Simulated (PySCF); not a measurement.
```yaml
atoms:
  - { symbol: C, position_ang: [-3.5626, 0.2148, -0.7398] }
  - { symbol: C, position_ang: [-3.0117, 0.3967, 0.4533] }
  - { symbol: C, position_ang: [-1.6139, 0.7158, 0.6788] }
  - { symbol: C, position_ang: [-1.1260, 0.5466, 1.9034] }
  - { symbol: F, position_ang: [0.1757, 0.7760, 2.1852] }
  - { symbol: Si, position_ang: [-0.4583, 1.3197, -0.7020] }
  - { symbol: Si, position_ang: [0.6700, -0.5256, -1.5372] }
  - { symbol: Si, position_ang: [1.9700, -1.6223, 0.0525] }
  - { symbol: Si, position_ang: [3.6648, -0.3507, 0.9797] }
  - { symbol: H, position_ang: [-2.9944, 0.2974, -1.6504] }
  - { symbol: H, position_ang: [-4.6043, -0.0349, -0.8459] }
  - { symbol: H, position_ang: [-3.6191, 0.2831, 1.3445] }
  - { symbol: H, position_ang: [-1.6618, 0.2044, 2.7800] }
  - { symbol: H, position_ang: [0.4438, 2.2932, -0.0741] }
  - { symbol: H, position_ang: [-1.2942, 2.1198, -1.6089] }
  - { symbol: H, position_ang: [-0.2961, -1.4294, -2.1889] }
  - { symbol: H, position_ang: [1.5059, -0.0716, -2.6623] }
  - { symbol: H, position_ang: [1.0623, -2.1221, 1.1001] }
  - { symbol: H, position_ang: [2.5162, -2.8672, -0.5179] }
  - { symbol: H, position_ang: [3.1553, 0.8677, 1.6051] }
  - { symbol: H, position_ang: [4.6154, 0.0696, -0.0574] }
  - { symbol: H, position_ang: [4.4527, -1.0613, 1.9910] }
```

Geometry: GFN2-xTB.

Computed with PBE0/pcSseg-1, SCF density, gas phase, non-relativistic (PySCF).

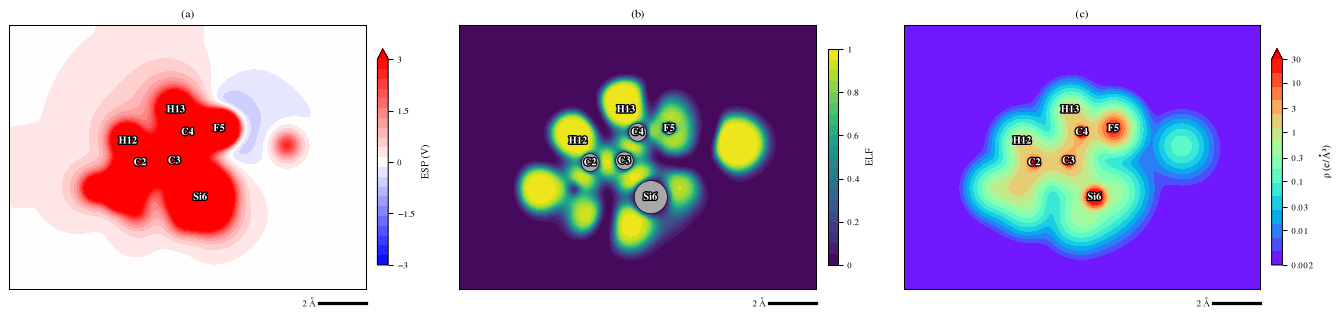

C₄H₁₃FSi₄ (SMILES C=C/C(=C/F)[SiH2][SiH2][SiH2][SiH3]). (a) molecular electrostatic potential; (b) electron localisation function; (c) electron density on the plane of atoms F5, C4 and H13. Grey discs cover the atomic cores in the ELF map.

**Interpret the plot.**

- The plane passes through C, F, Si and H nuclei.
- C–C (1.33 Å): the density is about 2.3 e/Å³ at the midpoint; the ELF peaks at about 0.95 between the atoms; a multiple bond.
- C–F (1.35 Å): ρ is about 2.2 e/Å³ halfway, with its minimum of 1.7 e/Å³ about 0.5 Å from C; the ELF peaks at about 0.85 between the atoms, as expected for a polar covalent bond.
- C–Si (1.90 Å): the density is about 0.89 e/Å³ at the midpoint; the ELF peaks at about 0.95 between the atoms (a shared electron pair).
- C–H (1.08 Å): the density is about 2 e/Å³ at the midpoint; the ELF climbs to about 1 towards the hydrogen, as it does in any bond to H: a covalent bond by its length.
- C–C (1.45 Å): ρ is about 1.8 e/Å³ halfway; the ELF peaks at about 0.95 between the atoms, as expected for a covalent bond.
- The ELF also peaks beside F5, away from the bonds: lone-pair regions.
- Outside the dense part of the molecule the potential is most negative (−0.7 V) near F5.

The PBE0/pcSseg-1 NMR shielding run behind this (22 atoms in its input) took 2.4 min (wall time) on one thread of Arm Neoverse N1, with a peak memory of 1.1 GiB. The host was shared, so the time is rough.
